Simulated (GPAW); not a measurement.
# Core-hole calculation of the Ti K edge in rock-salt (TiN)₁₋ₓ(TiC)ₓ at x = 0.5

Aim: the Ti K edge in rock-salt (TiN)₁₋ₓ(TiC)ₓ at x = 0.5, one member of a composition series.

Method: X-ray absorption from dipole matrix elements to empty bands, plane-wave PAW PBE, in GPAW 26.7.0.

## (1) The starting structure

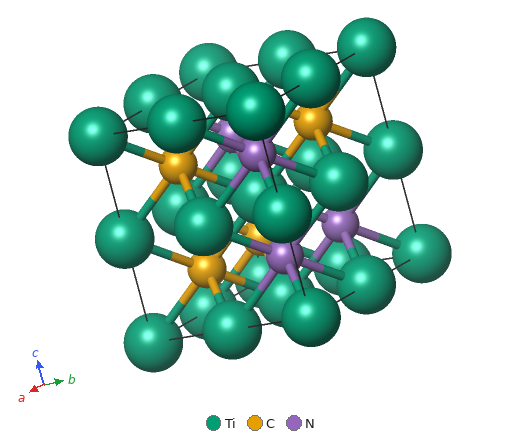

The cell as given, slightly off an axis (titanium teal, carbon orange, nitrogen purple). Bonds to atoms that aren't drawn are left out. Some periodic images of atoms are drawn too.

The cell holds 16 atoms: 8 Ti, 4 C and 4 N. Its edges and angles: a = 6.058 Å, b = 6.058 Å, c = 6.058 Å, α = 60.0°, β = 60.0°, γ = 60.0°. 16-atom rock-salt cell, 4 of 8 N sites taken by C at random, lattice constants typed for the ends and interpolated (Vegard).

## (2) Relaxation

The cell was built by hand, so its atoms are relaxed first: near-edge features follow bond lengths closely.

relax.py

```python
import numpy as np
from ase import Atoms
from ase.parallel import parprint, paropen
from gpaw import GPAW, PW, FermiDirac, Mixer, MixerDif, setup_paths
from ase.optimize import BFGS

atoms = Atoms('TiCTiCTiNTiNTiCTiNTiNTiC',
    cell=[[0, 4.284, 4.284],
     [4.284, 0, 4.284],
     [4.284, 4.284, 0]],
    scaled_positions=[[0.998823, 0.001925, 0.998475],
     [0.750267, 0.254483, 0.248873],
     [0.001693, 0.998576, 0.502185],
     [0.748895, 0.247961, 0.751568],
     [0.000351, 0.503379, 0.999467],
     [0.751906, 0.75136, 0.252248],
     [0.998946, 0.496468, 0.501183],
     [0.749621, 0.749833, 0.747971],
     [0.498886, 0.001507, 0.002064],
     [0.252756, 0.25088, 0.251582],
     [0.497024, 0.002208, 0.501206],
     [0.252868, 0.247831, 0.748633],
     [0.501055, 0.498224, 0.000679],
     [0.25059, 0.750847, 0.251243],
     [0.498879, 0.50008, 0.499591],
     [0.246364, 0.749801, 0.74798]],
    pbc=True)
atoms.calc = GPAW(legacy_gpaw=True, mode=PW(500, force_complex_dtype=True), xc='PBE', setups={},
    kpts={'size': (5, 5, 5), 'gamma': True}, occupations=FermiDirac(0.08),
    charge=0, mixer=Mixer(0.1, 5, 50), maxiter=150,
    convergence={'density': 0.0001, 'eigenstates': 1e-6}, txt='relax.txt')
steps = []
opt = BFGS(atoms, logfile='-')
opt.attach(lambda: steps.append([atoms.get_potential_energy(), float(np.linalg.norm(atoms.get_forces(), axis=1).max())]))
done = opt.run(fmax=0.05, steps=30)
out = dict(done=bool(done), steps=steps, frac=atoms.get_scaled_positions().tolist())
import json
with paropen('out.json', 'w') as f:
    json.dump(out, f)
```

Run with:

```bash
$ OMP_NUM_THREADS=1 mpirun -n 4 gpaw python relax.py
```

Numbers of over 12 decimals in the logs are rounded to 6 here.

Log:

```text
Input parameters:
  convergence: {density: 0.0001,
                eigenstates: 1e-06}
  kpts: {gamma: True,
         size: (5, 5, 5)}
  maxiter: 150
  mixer: {backend: pulay,
          beta: 0.1,
          method: separate,
          nmaxold: 5,
          weight: 50}
  mode: {ecut: 500.0,
         force_complex_dtype: True,
         name: pw}
  occupations: {fixmagmom: False,
                name: fermi-dirac,
[...]
Forces in eV/Ang:
[...]
14 Ti   -0.01008   -0.00281    0.00759
 15 C    -0.01091   -0.02014   -0.01228
Step     Time          Energy          fmax
BFGS:    0 01:59:55     -142.180386        0.568307
BFGS:    1 02:01:20     -142.199178        0.413578
BFGS:    2 02:03:15     -142.222124        0.101812
BFGS:    3 02:04:15     -142.223053        0.105204
BFGS:    4 02:05:34     -142.223686        0.050473
BFGS:    5 02:06:14     -142.223859        0.038776
[key lines of the parts left out:]
Converged after 4 iterations.
Dipole moment: (-0.712867, -0.119582, -0.587147) |e|*Ang
Free energy:   -142.223859
Fermi level: 11.43767
```

Wall time 10 min (4 MPI ranks of Arm Neoverse V1, shared host); peak memory 0.47 GiB.

In 5 steps the energy fell by 43 meV (energies extrapolated to zero smearing) and the largest force to 0.039 eV/Å. Atom 16 (C; the text counts from 1, the script from 0) is among those that moved most, by 0.03 Å.

## (3) The field without a hole

The ground state comes first: it tells whether the system has a gap, which decides how the excited electron is treated.

scf.py

```python
import numpy as np
from ase import Atoms
from ase.parallel import parprint, paropen
from gpaw import GPAW, PW, FermiDirac, Mixer, MixerDif, setup_paths
from gpaw.test import gen
setup_paths.insert(0, '.')
gen('Ti', name='nch1s', xcname='PBE', corehole=(1, 0, 0), write_xml=True)
from gpaw.mpi import world
world.barrier()

atoms = Atoms('TiCTiCTiNTiNTiCTiNTiNTiC',
    cell=[[0, 4.284, 4.284],
     [4.284, 0, 4.284],
     [4.284, 4.284, 0]],
    scaled_positions=[[0.999363, 0.0011266, 0.9994963],
     [0.7499361, 0.2504033, 0.2501639],
     [0.9998346, 0.9998736, 0.5002443],
     [0.7498833, 0.2502912, 0.7503052],
     [0.0008065, 0.4996719, 0.0009608],
     [0.7499518, 0.750315, 0.2503886],
     [0.9999544, 0.4967756, 0.5003275],
     [0.7499345, 0.7502935, 0.7503446],
     [0.5000175, 0.0036957, 0.0005285],
     [0.2498217, 0.2503172, 0.2502994],
     [0.4992357, 0.0009732, 0.4995733],
     [0.2498769, 0.2503183, 0.7504688],
     [0.4998496, 0.5010262, 0.0001163],
     [0.2498907, 0.7502937, 0.2502722],
     [0.5005587, 0.4995172, 0.5011748],
     [0.2500369, 0.7504733, 0.7502547]],
    pbc=True)
atoms.calc = calc = GPAW(legacy_gpaw=True, mode=PW(500, force_complex_dtype=True), xc='PBE', setups={0: 'nch1s'},
    kpts={'size': (5, 5, 5), 'gamma': True}, occupations=FermiDirac(0.05),
    charge=0, mixer=Mixer(0.1, 5, 50), maxiter=150,
    convergence={'density': 0.0001, 'eigenstates': 1e-6}, txt='scf.txt')
energy = atoms.get_potential_energy() + calc.get_reference_energy()
ef = calc.get_fermi_level()
out = dict(energy=energy, fermi=ef, forces=atoms.get_forces().tolist())
parprint(f'all-electron energy {energy:.4f} eV, Fermi level {ef:.4f} eV')
ev = np.array([[calc.get_eigenvalues(k, s) for k in range(len(calc.get_ibz_k_points()))] for s in range(calc.get_number_of_spins())])
out['homo'], out['lumo'], out['counts'] = ev[ev < ef].max(), ev[ev > ef].min(), sorted(set((ev < ef).sum((0, 2)).tolist()))
out['filled'] = (ev[:, 0] < ef).sum(1).tolist()
import json
with paropen('out.json', 'w') as f:
    json.dump(out, f)
```

Run with:

```bash
$ OMP_NUM_THREADS=1 mpirun -n 4 gpaw python scf.py
```

Log:

```text
Input parameters:
  convergence: {density: 0.0001,
                eigenstates: 1e-06}
  kpts: {gamma: True,
         size: (5, 5, 5)}
  maxiter: 150
  mixer: {backend: pulay,
          beta: 0.1,
          method: separate,
          nmaxold: 5,
          weight: 50}
  mode: {ecut: 500.0,
         force_complex_dtype: True,
         name: pw}
  occupations: {fixmagmom: False,
                name: fermi-dirac,
                width: 0.05}
  setups: {0: nch1s}
  xc: PBE

Initialize ...

[... PAW data sets ...]

Reference energy: -195829.513200  # eV

Spin-paired calculation

[... convergence settings ...]
Symmetries present (total): 1
  [... symmetry matrices ...]

125 k-points: 5 x 5 x 5 Monkhorst-Pack grid
63 k-points in the irreducible part of the Brillouin zone
       k-points in crystal coordinates                weights
   0:     0.00000000    0.00000000    0.00000000          1/125
   1:     0.00000000    0.00000000    0.20000000          2/125
   2:     0.00000000    0.00000000    0.40000000          2/125
   3:     0.00000000    0.20000000   -0.40000000          2/125
   4:     0.00000000    0.20000000   -0.20000000          2/125
   5:     0.00000000    0.20000000    0.00000000          2/125
   6:     0.00000000    0.20000000    0.20000000          2/125
   7:     0.00000000    0.20000000    0.40000000          2/125
   8:     0.00000000    0.40000000   -0.40000000          2/125
   9:     0.00000000    0.40000000   -0.20000000          2/125
          ...
  62:     0.40000000    0.40000000    0.40000000          2/125

Wave functions: Plane wave expansion
  Cutoff energy: 500.000 eV
  Number of coefficients (min, max): 3963, 4015
  Pulay-stress correction: 0.000000 eV/Ang^3 (de/decut=0.000000)
  Using FFTW library
  Wavefunction extrapolation:
    Improved wavefunction reuse through dual PAW basis

Occupation numbers: Fermi-Dirac:
  width: 0.0500  # eV

Eigensolver
   Davidson(niter=2)

Densities:
  Coarse grid: 32*32*32 grid
  Fine grid: 64*64*64 grid
  Total Charge: 0.000000

Density mixing:
  Method: separate
  Backend: pulay
  Linear mixing parameter: 0.1
  old densities: 5
  Width of damping distribution: 1.1
  Damping of long wavelength oscillations: 50

[... Hamiltonian set-up ...]
Number of atoms: 16
Number of atomic orbitals: 136
Number of bands in calculation: 84
Number of valence electrons: 132
Bands to converge: occupied

... initialized

Initializing position-dependent things.

Density initialized from atomic densities
Creating initial wave functions:
  84 bands from LCAO basis set

                           Ti

                      Ti   N
                     N Ti
                      C

               C     Ti   C
              Ti   N

               Ti    N
         Ti   C
             Ti

Atomic positions and initial magnetic moments

Positions:
   0 Ti     4.286669    8.563113    4.286097    ( 0.0000,  0.0000,  0.0000)
   1 C      2.144430    4.284428    4.285454    ( 0.0000,  0.0000,  0.0000)
   2 Ti     6.426505    6.426338    8.566750    ( 0.0000,  0.0000,  0.0000)
   3 C      4.286555    6.426808    4.284748    ( 0.0000,  0.0000,  0.0000)
   4 Ti     2.144710    0.007571    2.144049    ( 0.0000,  0.0000,  0.0000)
   5 N      4.287014    4.285458    6.427143    ( 0.0000,  0.0000,  0.0000)
   6 Ti     4.271590    6.427208    6.411991    ( 0.0000,  0.0000,  0.0000)
[...]
13 N      4.286424    2.142698    4.284790    ( 0.0000,  0.0000,  0.0000)
  14 Ti     4.286965    4.291426    4.284325    ( 0.0000,  0.0000,  0.0000)
  15 C      6.429119    4.285249    4.286186    ( 0.0000,  0.0000,  0.0000)

Unit cell:
           periodic     x           y           z      points  spacing
  1. axis:    yes    0.000000    4.284000    4.284000    32     0.1546
  2. axis:    yes    4.284000    0.000000    4.284000    32     0.1546
  3. axis:    yes    4.284000    4.284000    0.000000    32     0.1546

  Lengths:   6.058491   6.058491   6.058491
  Angles:   60.000000  60.000000  60.000000

Effective grid spacing dv^(1/3) = 0.1687

iter:   1  -160.835242
iter:   2  -148.733694   -0.33  -0.92
iter:   3  -141.252639   +0.52  -1.05
iter:   4  -141.941710   -0.34  -1.60
iter:   5  -142.166401   -1.70  -1.59
iter:   6  -142.155092   -1.35  -1.54
iter:   7  -142.177742c  -2.27  -2.48
iter:   8  -142.170691c  -2.16  -2.52
iter:   9  -142.187055c  -2.09  -2.78
iter:  10  -142.185054c  -2.64  -2.59
iter:  11  -142.180758c  -3.42  -2.55
iter:  12  -142.166681c  -2.94  -2.59
iter:  13  -142.167013c  -3.43  -2.98
iter:  14  -142.167455c  -4.10  -3.12
iter:  15  -142.166995c  -3.92  -3.14
iter:  16  -142.167083c  -4.10  -3.38
iter:  17  -142.167090c  -4.59  -3.75
iter:  18  -142.167101c  -5.01  -4.27c
iter:  19  -142.167098c  -6.08c -4.42c

Converged after 19 iterations.

Dipole moment: (-0.713093, -0.119467, -0.587051) |e|*Ang

Energy contributions relative to reference atoms: (reference = -195829.513200)

Kinetic:       +127.373347
Potential:     -135.125612
External:        +0.000000
XC:            -134.400103
Entropy (-ST):   -0.043546
Local:           +0.007043
SIC:             +0.000000
--------------------------
Free energy:   -142.188871
Extrapolated:  -142.167098

Showing only first 2 kpts
 Kpt  Band  Eigenvalues  Occupancy
  0    64     11.29270    1.90447
  0    65     11.29544    1.89935
  0    66     11.29635    1.89760
  0    67     11.37054    1.61555

  1    64     10.44204    2.00000
  1    65     10.51319    2.00000
  1    66     10.68739    2.00000
  1    67     11.59338    0.09297

Fermi level: 11.44233

No gap
No difference between direct/indirect transitions

Forces in eV/Ang:
  0 Ti    0.00713   -0.01379   -0.00805
  1 C     0.00661    0.00647   -0.00259
  2 Ti   -0.00701    0.00576   -0.00804
  3 C     0.00201    0.00321    0.00497
  4 Ti    0.00524    0.00121   -0.01653
  5 N    -0.00363   -0.00240   -0.00015
  6 Ti   -0.00496   -0.00677   -0.00578
[...]
13 N     0.00529    0.00582    0.00346
 14 Ti   -0.00919    0.00309    0.00690
 15 C    -0.00756   -0.00814   -0.01381
Scalar-relativistic atomic PBE calculation for Ti (Titanium, Z=22)
Core hole in 1s state (1s occupation: 2.0)
600 radial gridpoints.
|------------------------------------------------|
|------------------------------------------------|
[... the atom generator's iteration count ...]

Energy contributions:
-------------------------
Kinetic:     +860.511654
XC:           -41.917692
Potential:  -1672.060769
-------------------------
Total:       -853.466807

state      eigenvalue         ekin         rmax
-----------------------------------------------
1s^2.0 :  -178.884102   236.117456        0.046
2s^2.0 :   -19.728922    40.906723        0.269
2p^6.0 :   -16.326572    39.665249        0.220
3s^2.0 :    -2.301366     8.380954        0.869
3p^6.0 :    -1.428160     7.112963        0.902
3d^2.0 :    -0.156485     3.683416        0.981
4s^2.0 :    -0.164137     0.832643        2.921
4p^0.0 :    -0.053893     0.437167        3.813
-----------------------------------------------
(units: Bohr and Hartree)

Generating PAW setup
Kinetic energy of the core from tauc = 796.397006
Cutoffs:
rc(s)=2.400
rc(p)=2.000
rc(d)=2.000
rc(vbar)=1.800
rc(comp)=2.300
rc(nct)=2.400

Kinetic energy of the core states: 792.039849
Charge: 0.0
Core electrons: 10.0
Valence electrons: 12.0
Pseudo-core charge: 0.000001
Shape function alpha=1.890
Pseudo-electron charge 6.356241
state    eigenvalue         norm
--------------------------------
3s(2) :    -2.301366     0.296262
4s(2) :    -0.164137     0.992018
3p(6) :    -1.428160     0.433832
4p(0) :    -0.053893     0.982293
3d(2) :    -0.156485     0.588344
*d    :     0.843515
--------------------------------

Diagonalizing with gridspacing h=0.050

state   all-electron     PAW
-------------------------------
3s:      -2.301366    -2.301666
3p:      -1.428160    -1.428851
3d:      -0.156485    -0.156983
*f:                    0.063889
-------------------------------
all-electron energy -195971.6803 eV, Fermi level 11.4423 eV
```

Wall time 3.7 min (4 MPI ranks); peak memory 0.46 GiB; 15 min of CPU time.

The mesh shows no gap, so the system is treated as a metal and the core electron is put at the Fermi level (neutral cell).

## (4) Reference energy of the cell

The photon energy needs a difference of total energies, so the cell and mesh of the coming hole run are first run without a hole.

scf.py, as its differences from that of step 3:

```diff
@@ -32,3 +32,3 @@
 atoms.calc = calc = GPAW(legacy_gpaw=True, mode=PW(500, force_complex_dtype=True), xc='PBE', setups={0: 'nch1s'},
-    kpts={'size': (5, 5, 5), 'gamma': True}, occupations=FermiDirac(0.05),
+    kpts={'size': (5, 5, 5), 'gamma': True}, occupations=FermiDirac(0.1),
     charge=0, mixer=Mixer(0.1, 5, 50), maxiter=150,
```

Log:

```text
Input parameters:
  convergence: {density: 0.0001,
                eigenstates: 1e-06}
  kpts: {gamma: True,
         size: (5, 5, 5)}
  maxiter: 150
  mixer: {backend: pulay,
          beta: 0.1,
          method: separate,
          nmaxold: 5,
          weight: 50}
  mode: {ecut: 500.0,
         force_complex_dtype: True,
         name: pw}
  occupations: {fixmagmom: False,
                name: fermi-dirac,
[...]
4s(2) :    -0.164137     0.992018
3p(6) :    -1.428160     0.433832
4p(0) :    -0.053893     0.982293
3d(2) :    -0.156485     0.588344
*d    :     0.843515
--------------------------------

Diagonalizing with gridspacing h=0.050

state   all-electron     PAW
-------------------------------
3s:      -2.301366    -2.301666
3p:      -1.428160    -1.428851
3d:      -0.156485    -0.156983
*f:                    0.063889
-------------------------------
all-electron energy -195971.6796 eV, Fermi level 11.4331 eV
[key lines of the parts left out:]
Converged after 22 iterations.
Dipole moment: (-0.713173, -0.119461, -0.587135) |e|*Ang
Free energy:   -142.255557
Fermi level: 11.43307
```

Wall time 4.2 min (4 MPI ranks); peak memory 0.47 GiB; 17 min of CPU time.

Reference energy: -195971.680 eV with the cores included.

(Continued in part 2 of 3.)

[Banner, clock and machine lines of the logs are left out without a mark of their own.]

[Logs are printed without paths, hosts, clocks, repeated set-up lines and the standing remarks that a program may print on its own settings, such as how far it seeks lower states.]

[Hosts, paths, dates, database ids (printed as entryN), source tags and the programs' standing remarks are cut or masked in the printed files.]

[Lists of maxima count a maximum above −3 eV only where it reaches 4 % of the highest in the window and stands out from its surroundings by 2 % of it (1.5 % where it reaches 55 %); shoulders and weaker maxima are passed over, and of the rest the first, up to two pre-edge ones and the few strongest are named.]
